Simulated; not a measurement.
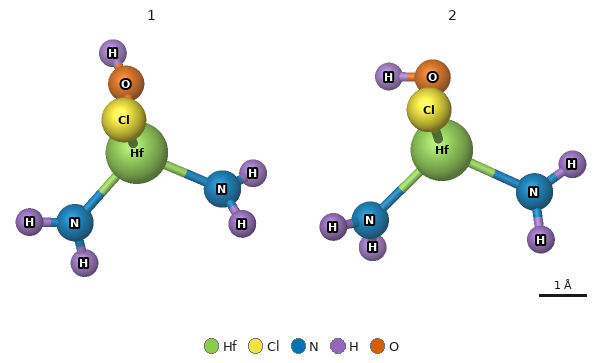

Two geometries of HfN2H5OCl, drawn at one scale. One is the start of a relaxation, the other its converged end. A ball-and-stick model, seen face on.

Level of theory: RHF/def2-SVP. (no spin polarisation; force threshold 0.02 eV/Å; at most 40 steps)

> Which geometry has the lower energy?

Structure 1 is the relaxed one. The run prepares the start of a later molecular dynamics calculation, from a guessed geometry. The largest move after the best rigid fit is that of an H atom, 0.74 Å. Largest moves by element: H 0.74 Å, N 0.27 Å, O 0.25 Å, Cl 0.24 Å, Hf 0.11 Å. Among the contacts that change: Hf–N 2.210 → 2.042 Å, Hf–O 2.069 → 1.930 Å, Cl–Hf 2.520 → 2.427 Å, H–O 1.010 → 0.939 Å. Bond angles that change, for instance: Hf–O–H 109.5° → 168.5°, H–N–H 120.0° → 108.1°, Hf–N–H 120.0° → 125.7°. Among other motions, groups turn about Hf–N by about 40°, Hf–N by about 30°. The energy falls by 36.8 kcal/mol in 16 geometry steps. The largest force component goes from 3.1 to 0.019 eV/Å. The forces were under the threshold at step 10 (counted from 0), but the run went on from there.

Limits of the set-up: Hartree-Fock leaves out electron correlation.

Timing: the run behind this (10 atoms in its input) took 79 s on one thread of Arm Neoverse V1, with a peak memory of 0.25 GiB. Launch command: `dft run input.yaml --threads 1 --pin off --max-ram 2048MiB --backend cpu --events-out ev --progress --plain --runs-dir out`. The host was shared, so the time is rough. The program was a development build.
